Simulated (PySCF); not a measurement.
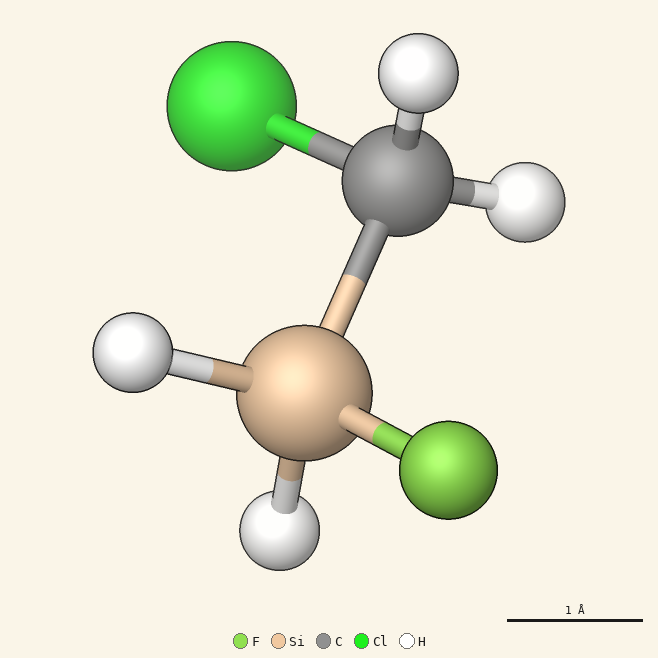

Ball-and-stick drawing of a structure.

The computed structure is the end point of a PBE0-D3(BJ)/def2-SVP optimisation. No frequency run is at hand to confirm it as a minimum.

Description:

The molecule is CH₄ClFSi. As SMILES it reads `F[SiH2]CCl`. It has no ring. Among its groups: C–Cl bond, Si–H bond. This geometry has Cs symmetry. Coordination: 1 Si tetrahedral; 1 C tetrahedral.

Run time: the PBE0-D3(BJ)/def2-SVP geometry optimisation behind this (8 atoms in its input) needed 11 s (wall time) on one thread (processor not recorded).
